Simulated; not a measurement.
Molecular dynamics of CH8BNS (part 5 of 5)

Continued. System: CH8BNS. Method: RKS B3LYP-D4/6-31G*. It belongs to a series of runs on one base structure; here: dynamics from the highest image of the converged band.

Geometry of the input (Å):
```
B  0.0098  0.2914  0.0832
H  -0.1753  -0.3336  1.2311
N  1.3976  0.0142  -0.3129
H  1.6046  -0.9780  -0.3964
H  1.6454  0.4578  -1.1943
C  -1.3300  0.1330  -0.7610
H  -1.4671  -0.9106  -1.0738
H  -2.2348  0.4342  -0.2185
H  -1.2773  0.7436  -1.6717
S  -0.0507  2.2559  0.8997
H  1.2578  2.2785  1.2324
H  -0.1500  0.6787  1.4446
```

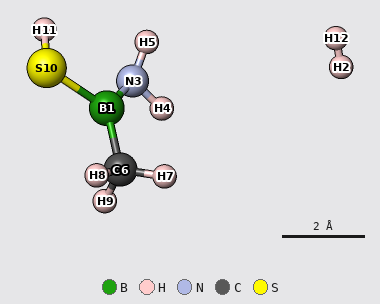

Figure 1. The geometry at step 168 of the log (ball-and-stick view, seen at a tilt; atoms are numbered from 1 in the order of the input).

### Trajectory as extended XYZ, continued
```
12
Properties=species:S:1:pos:R:3:forces:R:3 step=133 time_fs=66.5 energy=-14170.11258 temperature=935.8
B     0.0978    0.7894   -0.3068   -0.3882  -0.5209   0.2178
H    -0.7595   -3.4860    2.9356    0.0838   0.1734   0.2497
N     1.3204    0.0443   -0.3830    0.3330   0.9635   1.6969
H     1.7684   -0.6371   -0.9720   -0.7835  -0.2212  -0.4590
H     1.5909   -0.1028    0.5928    0.8044   0.2770  -0.4446
C    -1.2998    0.1145   -0.6691   -0.3350   0.7815  -0.1131
H    -1.1507   -0.9277   -0.3979   -0.1477  -0.3539  -0.0920
H    -2.0453    0.5258    0.0219   -0.1539  -0.0631  -0.0372
H    -1.7749    0.1547   -1.6611    0.4439   0.0744  -0.0171
S    -0.0315    2.3166    0.8426    0.7114  -0.9263  -0.5033
H     1.2937    2.4506    1.1794   -0.4849  -0.0134  -0.2460
H    -0.5614   -3.0750    3.5329   -0.0833  -0.1710  -0.2521
12
Properties=species:S:1:pos:R:3:forces:R:3 step=137 time_fs=68.5 energy=-14170.16885 temperature=979.2
B     0.0984    0.7686   -0.3126   -0.7488  -0.0214   0.6782
H    -0.7902   -3.6199    3.0210    0.0577   0.1070   0.1617
N     1.3389    0.0625   -0.3808    0.6218   0.2334   1.2308
H     1.7490   -0.6486   -0.9753   -0.9420   0.0146  -0.4115
H     1.6071   -0.1641    0.5805    0.5885   0.5473  -0.2900
C    -1.3214    0.1146   -0.6747    0.0090   0.3724  -0.1081
H    -1.2013   -0.9384   -0.4113   -0.0330  -0.2398  -0.0872
H    -2.0909    0.5035    0.0015   -0.0475   0.1407  -0.0661
H    -1.7590    0.1415   -1.6831    0.3607   0.1632  -0.0190
S    -0.0273    2.3278    0.8433    0.2480  -1.2193  -0.7938
H     1.2845    2.4681    1.1526   -0.0572   0.0070  -0.1313
H    -0.5786   -3.2257    3.6210   -0.0573  -0.1051  -0.1637
12
Properties=species:S:1:pos:R:3:forces:R:3 step=140 time_fs=70.0 energy=-14170.21137 temperature=1012.1
B     0.0972    0.7529   -0.3154   -0.9022   0.3182   1.0653
H    -0.8118   -3.7175    3.0892   -0.0750  -0.1295  -0.2049
N     1.3539    0.0767   -0.3768    0.5966  -0.2136   0.5918
H     1.7112   -0.6574   -0.9882   -0.9624   0.2040  -0.2755
H     1.6345   -0.1971    0.5638    0.4960   0.6464  -0.0320
C    -1.3376    0.1156   -0.6791    0.2829  -0.1257  -0.0048
H    -1.2403   -0.9525   -0.4235    0.0270   0.0576  -0.1187
H    -2.1265    0.4898   -0.0154    0.0611   0.2567  -0.1223
H    -1.7378    0.1355   -1.7001    0.2462   0.2264  -0.0731
S    -0.0239    2.3352    0.8432   -0.2149  -1.4088  -0.9960
H     1.2752    2.4814    1.1289    0.3694   0.0372  -0.0331
H    -0.5930   -3.3414    3.6828    0.0754   0.1311   0.2032
12
Properties=species:S:1:pos:R:3:forces:R:3 step=143 time_fs=71.5 energy=-14170.25096 temperature=1042.7
B     0.0943    0.7378   -0.3161   -0.9006   0.6260   1.4628
H    -0.8349   -3.8176    3.1535   -0.1072  -0.1705  -0.2797
N     1.3697    0.0906   -0.3719    0.2708  -0.4814  -0.0888
H     1.6530   -0.6619   -1.0069   -0.8244   0.3117  -0.0879
H     1.6727   -0.2163    0.5462    0.4400   0.6513   0.1823
C    -1.3534    0.1164   -0.6836    0.5252  -0.5390   0.0364
H    -1.2787   -0.9655   -0.4382    0.0787   0.3078  -0.1279
H    -2.1608    0.4816   -0.0350    0.1684   0.3367  -0.1808
H    -1.7113    0.1343   -1.7186    0.1351   0.2748  -0.0888
S    -0.0207    2.3416    0.8424   -0.4997  -1.5390  -1.1181
H     1.2736    2.4955    1.1045    0.6063   0.0497   0.0123
H    -0.6060   -3.4546    3.7486    0.1075   0.1719   0.2781
12
Properties=species:S:1:pos:R:3:forces:R:3 step=146 time_fs=73.0 energy=-14170.29336 temperature=1075.3
B     0.0895    0.7239   -0.3138   -0.7374   0.9099   1.8443
H    -0.8599   -3.9209    3.2124    0.0235   0.0340   0.0581
N     1.3860    0.1037   -0.3672   -0.3021  -0.6145  -0.6353
H     1.5773   -0.6599   -1.0275   -0.5240   0.3224   0.1458
H     1.7203   -0.2215    0.5323    0.3624   0.6068   0.1927
C    -1.3682    0.1162   -0.6880    0.7423  -0.7118  -0.0754
H    -1.3155   -0.9721   -0.4556    0.1189   0.3623  -0.0911
H    -2.1915    0.4806   -0.0584    0.2416   0.3867  -0.2099
H    -1.6818    0.1391   -1.7389    0.0528   0.3014  -0.0172
S    -0.0177    2.3470    0.8409   -0.4303  -1.5840  -1.1343
H     1.2844    2.5106    1.0801    0.4756   0.0196  -0.0183
H    -0.6169   -3.5645    3.8196   -0.0233  -0.0328  -0.0595
12
Properties=species:S:1:pos:R:3:forces:R:3 step=149 time_fs=74.5 energy=-14170.31236 temperature=1089.9
B     0.0833    0.7119   -0.3079   -0.4492   1.1730   2.1722
H    -0.8845   -4.0236    3.2725    0.1293   0.1753   0.3109
N     1.4017    0.1159   -0.3634   -1.0141  -0.6666  -0.9861
H     1.4905   -0.6510   -1.0449   -0.0933   0.2487   0.3982
H     1.7756   -0.2137    0.5221    0.2225   0.5436  -0.0109
C    -1.3816    0.1148   -0.6925    0.9634  -0.6022  -0.3112
H    -1.3498   -0.9714   -0.4749    0.1349   0.1946  -0.0150
H    -2.2171    0.4878   -0.0862    0.2660   0.4077  -0.1943
H    -1.6512    0.1502   -1.7595   -0.0025   0.2997   0.1161
S    -0.0151    2.3514    0.8387   -0.0973  -1.5520  -1.0790
H     1.3051    2.5260    1.0553    0.0695  -0.0476  -0.0888
H    -0.6283   -3.6751    3.8895   -0.1290  -0.1742  -0.3121
12
Properties=species:S:1:pos:R:3:forces:R:3 step=152 time_fs=76.0 energy=-14170.29268 temperature=1074.8
B     0.0762    0.7023   -0.2976   -0.0986   1.4036   2.4011
H    -0.9066   -4.1229    3.3386    0.0657   0.0824   0.1526
N     1.4159    0.1271   -0.3611   -1.7704  -0.6247  -1.1838
H     1.4018   -0.6370   -1.0538    0.4035   0.0915   0.5922
H     1.8357   -0.1942    0.5117    0.0440   0.4532  -0.2730
C    -1.3933    0.1123   -0.6977    1.1988  -0.2791  -0.5433
H    -1.3812   -0.9666   -0.4945    0.1158  -0.0987   0.0714
H    -2.2370    0.5038   -0.1182    0.2572   0.3901  -0.1430
H    -1.6206    0.1678   -1.7775   -0.0426   0.2643   0.2310
S    -0.0125    2.3547    0.8357    0.2436  -1.4806  -1.0064
H     1.3272    2.5404    1.0287   -0.3514  -0.1204  -0.1451
H    -0.6421   -3.7890    3.9534   -0.0655  -0.0815  -0.1536
12
Properties=species:S:1:pos:R:3:forces:R:3 step=156 time_fs=78.0 energy=-14170.23394 temperature=1029.7
B     0.0666    0.6938   -0.2764    0.3547   1.6124   2.4780
H    -0.9347   -4.2535    3.4298   -0.1342  -0.1536  -0.2981
N     1.4303    0.1406   -0.3609   -2.7004  -0.3727  -1.2790
H     1.2987   -0.6162   -1.0459    0.9903  -0.2526   0.6113
H     1.9167   -0.1536    0.4882   -0.1351   0.2840  -0.4295
C    -1.4055    0.1083   -0.7060    1.4863   0.1774  -0.6107
H    -1.4194   -0.9643   -0.5181    0.0420  -0.3376   0.1315
H    -2.2550    0.5378   -0.1653    0.2501   0.2815  -0.0572
H    -1.5813    0.1997   -1.7940   -0.0761   0.1676   0.2389
S    -0.0088    2.3575    0.8306    0.3856  -1.3862  -0.9271
H     1.3444    2.5555    0.9883   -0.5975  -0.1745  -0.1553
H    -0.6620   -3.9425    4.0353    0.1344   0.1544   0.2972
12
Properties=species:S:1:pos:R:3:forces:R:3 step=159 time_fs=79.5 energy=-14170.22640 temperature=1023.9
B     0.0601    0.6912   -0.2547    0.6199   1.6464   2.3216
H    -0.9584   -4.3545    3.4924   -0.0857  -0.0909  -0.1839
N     1.4364    0.1500   -0.3631   -3.2168  -0.0922  -1.2132
H     1.2448   -0.6063   -1.0248    1.2405  -0.5624   0.4245
H     1.9746   -0.1156    0.4603   -0.1707   0.1689  -0.3550
C    -1.4115    0.1056   -0.7135    1.6292   0.3398  -0.4167
H    -1.4469   -0.9702   -0.5327   -0.0183  -0.2046   0.1043
H    -2.2621    0.5706   -0.2023    0.2678   0.1339   0.0027
H    -1.5536    0.2281   -1.8004   -0.0753   0.0701   0.1275
S    -0.0058    2.3585    0.8261    0.1831  -1.3375  -0.8751
H     1.3431    2.5625    0.9541   -0.4595  -0.1632  -0.1198
H    -0.6742   -4.0547    4.1026    0.0858   0.0915   0.1831
12
Properties=species:S:1:pos:R:3:forces:R:3 step=162 time_fs=81.0 energy=-14170.26919 temperature=1057.0
B     0.0548    0.6919   -0.2284    0.7894   1.5336   1.9625
H    -0.9838   -4.4573    3.5515    0.0932   0.0907   0.1940
N     1.4376    0.1592   -0.3671   -3.4766   0.1058  -1.0195
H     1.2173   -0.6084   -0.9947    1.2825  -0.7880   0.1728
H     2.0288   -0.0738    0.4249   -0.1594   0.1306  -0.2200
C    -1.4146    0.1035   -0.7218    1.6932   0.3868  -0.1003
H    -1.4747   -0.9803   -0.5452   -0.0498   0.1170   0.0357
H    -2.2635    0.6062   -0.2393    0.2828  -0.0427   0.0617
H    -1.5275    0.2580   -1.8041   -0.0420  -0.0362  -0.0174
S    -0.0026    2.3587    0.8210   -0.2318  -1.3004  -0.8073
H     1.3322    2.5661    0.9174   -0.0884  -0.1070  -0.0675
H    -0.6848   -4.1651    4.1733   -0.0932  -0.0902  -0.1947
12
Properties=species:S:1:pos:R:3:forces:R:3 step=165 time_fs=82.5 energy=-14170.35754 temperature=1125.3
B     0.0511    0.6956   -0.1981    0.8521   1.2505   1.4087
H    -1.0073   -4.5583    3.6143    0.1511   0.1366   0.3051
N     1.4333    0.1686   -0.3727   -3.4246   0.0191  -0.7538
H     1.2172   -0.6270   -0.9608    1.1598  -0.7466   0.0233
H     2.0796   -0.0291    0.3846   -0.1911   0.2040  -0.1447
C    -1.4147    0.1021   -0.7302    1.7022   0.4832   0.1957
H    -1.5035   -0.9878   -0.5568   -0.0409   0.4032  -0.0304
H    -2.2589    0.6409   -0.2749    0.2580  -0.2034   0.1263
H    -1.5023    0.2871   -1.8082    0.0231  -0.1435  -0.1057
S     0.0004    2.3579    0.8153   -0.6881  -1.2392  -0.6977
H     1.3196    2.5675    0.8793    0.3495  -0.0280  -0.0212
H    -0.6972   -4.2772    4.2404   -0.1510  -0.1361  -0.3057
12
Properties=species:S:1:pos:R:3:forces:R:3 step=168 time_fs=84.0 energy=-14170.47835 temperature=1218.5
B     0.0491    0.7018   -0.1651    0.8064   0.8059   0.7019
H    -1.0279   -4.6567    3.6830    0.0053   0.0042   0.0106
N     1.4239    0.1779   -0.3794   -3.0487  -0.4455  -0.4986
H     1.2418   -0.6611   -0.9260    0.9200  -0.3353   0.0546
H     2.1261    0.0202    0.3410   -0.3151   0.3670  -0.1568
C    -1.4117    0.1016   -0.7384    1.6932   0.7378   0.3785
H    -1.5332   -0.9870   -0.5690   -0.0020   0.4819  -0.0599
H    -2.2488    0.6713   -0.3077    0.1727  -0.3050   0.1927
H    -1.4765    0.3131   -1.8143    0.1057  -0.2439  -0.0869
S     0.0030    2.3563    0.8092   -0.9191  -1.0953  -0.5326
H     1.3142    2.5682    0.8406    0.5868   0.0319   0.0076
H    -0.7125   -4.3919    4.3015   -0.0053  -0.0038  -0.0112
12
Properties=species:S:1:pos:R:3:forces:R:3 step=171 time_fs=85.5 energy=-14170.58705 temperature=1302.4
B     0.0487    0.7097   -0.1307    0.6614   0.2453  -0.0882
H    -1.0485   -4.7551    3.7519   -0.1611  -0.1249  -0.3066
N     1.4097    0.1866   -0.3870   -2.3850  -1.0992  -0.2594
H     1.2861   -0.7021   -0.8899    0.5565   0.2843   0.1575
H     2.1657    0.0774    0.2940   -0.4834   0.5537  -0.1886
C    -1.4056    0.1025   -0.7458    1.6862   1.1311   0.4627
H    -1.5629   -0.9763   -0.5825    0.0480   0.3175  -0.0426
H    -2.2351    0.6953   -0.3365    0.0403  -0.3268   0.2446
H    -1.4485    0.3339   -1.8221    0.1835  -0.3202   0.0102
S     0.0049    2.3540    0.8027   -0.7560  -0.8259  -0.3271
H     1.3208    2.5695    0.8021    0.4484   0.0398   0.0313
H    -0.7279   -4.5067    4.3625    0.1612   0.1253   0.3062
12
Properties=species:S:1:pos:R:3:forces:R:3 step=175 time_fs=87.5 energy=-14170.66411 temperature=1362.0
B     0.0501    0.7206   -0.0853    0.3549  -0.5694  -1.1416
H    -1.0806   -4.8897    3.8348   -0.0230  -0.0159  -0.0420
N     1.3853    0.1953   -0.3976   -1.2699  -1.6334   0.1295
H     1.3618   -0.7456   -0.8366   -0.0739   0.8424   0.1401
H     2.2020    0.1727    0.2252   -0.6233   0.7288  -0.1633
C    -1.3928    0.1069   -0.7544    1.6358   1.6102   0.5869
H    -1.6006   -0.9527   -0.6016    0.1215  -0.0720   0.0235
H    -2.2159    0.7166   -0.3666   -0.1331  -0.2541   0.2533
H    -1.4048    0.3508   -1.8319    0.2490  -0.3441   0.1256
S     0.0068    2.3501    0.7937   -0.1494  -0.3015  -0.0423
H     1.3425    2.5724    0.7520   -0.1117  -0.0073   0.0885
H    -0.7437   -4.6562    4.4526    0.0230   0.0163   0.0416
12
Properties=species:S:1:pos:R:3:forces:R:3 step=178 time_fs=89.0 energy=-14170.67328 temperature=1369.3
B     0.0521    0.7277   -0.0537    0.0752  -1.1442  -1.8489
H    -1.1056   -4.9914    3.8953    0.1607   0.1026   0.2871
N     1.3645    0.1991   -0.4053   -0.4740  -1.4598   0.5113
H     1.4182   -0.7587   -0.7932   -0.4976   0.7629  -0.0313
H     2.2139    0.2621    0.1695   -0.6336   0.7469  -0.1239
C    -1.3797    0.1135   -0.7596    1.4757   1.6708   0.8005
H    -1.6260   -0.9357   -0.6155    0.2115  -0.2195   0.0645
H    -2.2045    0.7261   -0.3829   -0.1939  -0.1707   0.1935
H    -1.3660    0.3550   -1.8364    0.2620  -0.2876   0.1289
S     0.0081    2.3468    0.7870    0.2479   0.1367   0.1573
H     1.3574    2.5745    0.7165   -0.4733  -0.0359   0.1484
H    -0.7546   -4.7675    4.5220   -0.1607  -0.1023  -0.2874
12
Properties=species:S:1:pos:R:3:forces:R:3 step=181 time_fs=90.5 energy=-14170.67108 temperature=1367.6
B     0.0542    0.7325   -0.0259   -0.2319  -1.6158  -2.4276
H    -1.1276   -5.0912    3.9612    0.1334   0.0782   0.2322
N     1.3430    0.2006   -0.4123    0.1887  -0.7779   0.9438
H     1.4642   -0.7561   -0.7506   -0.7174   0.2845  -0.2500
H     2.2122    0.3672    0.1109   -0.6357   0.6106  -0.1471
C    -1.3640    0.1231   -0.7634    1.1521   1.3937   1.1092
H    -1.6468   -0.9231   -0.6281    0.3556  -0.1258   0.0809
H    -2.1970    0.7319   -0.3952   -0.1658  -0.0994   0.0794
H    -1.3216    0.3531   -1.8382    0.2479  -0.1814   0.0707
S     0.0095    2.3437    0.7803    0.4010   0.5401   0.3388
H     1.3625    2.5759    0.6842   -0.5945  -0.0287   0.2022
H    -0.7686   -4.8808    4.5859   -0.1333  -0.0780  -0.2325
12
Properties=species:S:1:pos:R:3:forces:R:3 step=184 time_fs=92.0 energy=-14170.65901 temperature=1358.2
B     0.0558    0.7340   -0.0029   -0.5658  -1.9193  -2.8308
H    -1.1469   -5.1894    4.0316   -0.0817  -0.0436  -0.1386
N     1.3218    0.2010   -0.4178    0.7344   0.1402   1.3071
H     1.4951   -0.7475   -0.7132   -0.6873  -0.2677  -0.3876
H     2.1967    0.4852    0.0491   -0.6857   0.2575  -0.2569
C    -1.3462    0.1352   -0.7651    0.7117   0.9319   1.3918
H    -1.6598   -0.9130   -0.6389    0.5204   0.0860   0.0881
H    -2.1931    0.7354   -0.4058   -0.0692  -0.0450  -0.0613
H    -1.2718    0.3473   -1.8386    0.2108  -0.0585   0.0203
S     0.0111    2.3410    0.7738    0.2659   0.8533   0.4973
H     1.3552    2.5767    0.6563   -0.4353   0.0213   0.2323
H    -0.7852   -4.9957    4.6453    0.0818   0.0439   0.1383
12
Properties=species:S:1:pos:R:3:forces:R:3 step=187 time_fs=93.5 energy=-14170.63070 temperature=1336.3
B     0.0563    0.7317    0.0145   -0.9194  -1.9937  -3.0178
H    -1.1679   -5.2885    4.0993   -0.1903  -0.0924  -0.3146
N     1.3017    0.2015   -0.4213    1.2106   0.8031   1.4222
H     1.5115   -0.7440   -0.6839   -0.5211  -0.4296  -0.3587
H     2.1664    0.6084   -0.0184   -0.7111  -0.2969  -0.3754
C    -1.3272    0.1490   -0.7644    0.2747   0.4925   1.5027
H    -1.6617   -0.9011   -0.6478    0.6338   0.2190   0.1063
H    -2.1906    0.7381   -0.4176    0.0414   0.0101  -0.1858
H    -1.2176    0.3402   -1.8383    0.1498   0.0498   0.0504
S     0.0130    2.3388    0.7677   -0.1074   1.0406   0.6255
H     1.3389    2.5780    0.6333   -0.0514   0.1048   0.2308
H    -0.8001   -5.1097    4.7074    0.1904   0.0926   0.3144
12
Properties=species:S:1:pos:R:3:forces:R:3 step=190 time_fs=95.0 energy=-14170.58756 temperature=1302.8
B     0.0550    0.7255    0.0259   -1.2547  -1.7985  -2.9671
H    -1.1925   -5.3893    4.1611   -0.0154  -0.0066  -0.0248
N     1.2834    0.2032   -0.4227    1.5931   0.9128   1.2351
H     1.5166   -0.7488   -0.6621   -0.3640  -0.0795  -0.2216
H     2.1212    0.7251   -0.0937   -0.5608  -0.8852  -0.3955
C    -1.3076    0.1636   -0.7610   -0.0611   0.1829   1.3801
H    -1.6502   -0.8849   -0.6544    0.6404   0.1624   0.1407
H    -2.1872    0.7410   -0.4334    0.1106   0.0800  -0.2564
H    -1.1601    0.3342   -1.8368    0.0642   0.1303   0.1665
S     0.0147    2.3373    0.7620   -0.5533   1.1045   0.7091
H     1.3216    2.5817    0.6152    0.3855   0.1900   0.2093
H    -0.8115   -5.2219    4.7754    0.0155   0.0068   0.0246
12
Properties=species:S:1:pos:R:3:forces:R:3 step=194 time_fs=97.0 energy=-14170.50331 temperature=1237.8
B     0.0492    0.7118    0.0318   -1.5304  -1.1162  -2.5431
H    -1.2249   -5.5237    4.2439    0.2028   0.0775   0.3169
N     1.2629    0.2076   -0.4216    1.7727   0.4993   0.7655
H     1.5117   -0.7560   -0.6402   -0.1808   0.4890  -0.1255
H     2.0440    0.8500   -0.2067    0.0089  -1.3215  -0.2349
C    -1.2817    0.1837   -0.7526   -0.3641  -0.0626   0.9546
H    -1.6139   -0.8590   -0.6584    0.4760  -0.1609   0.1905
H    -2.1792    0.7478   -0.4629    0.1012   0.1766  -0.2425
H    -1.0818    0.3306   -1.8287   -0.0698   0.1973   0.3202
S     0.0164    2.3364    0.7552   -0.8250   1.0824   0.7119
H     1.3120    2.5929    0.5981    0.6112   0.2164   0.2036
H    -0.8270   -5.3717    4.8656   -0.2028  -0.0774  -0.3171
12
Properties=species:S:1:pos:R:3:forces:R:3 step=197 time_fs=98.5 energy=-14170.44213 temperature=1190.4
B     0.0414    0.6988    0.0303   -1.4676  -0.3400  -1.9976
H    -1.2449   -5.6228    4.3128    0.0705   0.0241   0.1078
N     1.2508    0.2119   -0.4193    1.6375   0.1556   0.4862
H     1.5031   -0.7508   -0.6273   -0.0038   0.4827  -0.2148
H     1.9851    0.9118   -0.2978    0.5655  -1.2400  -0.0658
C    -1.2630    0.1986   -0.7443   -0.6362  -0.2721   0.5704
H    -1.5744   -0.8428   -0.6567    0.2838  -0.3965   0.2018
H    -2.1707    0.7570   -0.4911    0.0474   0.2068  -0.1656
H    -1.0245    0.3328   -1.8150   -0.1579   0.2191   0.3189
S     0.0171    2.3367    0.7506   -0.6327   1.0544   0.6271
H     1.3192    2.6066    0.5904    0.3640   0.1297   0.2396
H    -0.8429   -5.4857    4.9265   -0.0705  -0.0240  -0.1079
12
Properties=species:S:1:pos:R:3:forces:R:3 step=200 time_fs=100.0 energy=-14170.36634 temperature=1131.7
B     0.0306    0.6851    0.0248   -1.0718   0.5802  -1.3082
H    -1.2636   -5.7214    4.3837   -0.1708  -0.0513  -0.2545
N     1.2411    0.2164   -0.4163    1.4743  -0.0034   0.3682
H     1.4945   -0.7358   -0.6192    0.1879   0.0657  -0.4031
H     1.9382    0.9472   -0.3903    0.9640  -0.9502   0.0593
C    -1.2455    0.2130   -0.7350   -1.1083  -0.6582   0.1913
H    -1.5289   -0.8349   -0.6507    0.1022  -0.4234   0.1684
H    -2.1611    0.7707   -0.5228    0.0033   0.1653  -0.0560
H    -0.9706    0.3396   -1.7947   -0.2174   0.2126   0.1859
S     0.0174    2.3376    0.7465   -0.2720   1.0293   0.5087
H     1.3340    2.6230    0.5879   -0.0624  -0.0180   0.2857
H    -0.8601   -5.6001    4.9853    0.1708   0.0514   0.2543
```

### Key numbers

```json
{"quantity": "outcome", "value": "finished"}
{"quantity": "mean temperature over the second half", "value": "1169 K"}
{"quantity": "trajectory", "value": "200 steps, 100 fs"}
{"quantity": "ensemble", "value": "nve"}
{"quantity": "temperature in the input", "value": "100.0 K"}
{"quantity": "time step", "value": "0.5 fs"}
{"quantity": "potential energy (last step)", "value": "−14170.3666 eV"}
{"quantity": "mean-field energy (last step)", "value": "−14170.0564 eV"}
{"quantity": "largest force (length of the vector) (last step)", "value": "1.788 eV/Å"}
{"quantity": "wall time", "value": "6.7 min (CPU time 13 min)"}
{"quantity": "peak memory", "value": "0.16 GiB"}
```

So short a trajectory is not equilibrated.

Hardware used: 2 threads of Arm Neoverse V1. The host was shared, and the program was a development build.
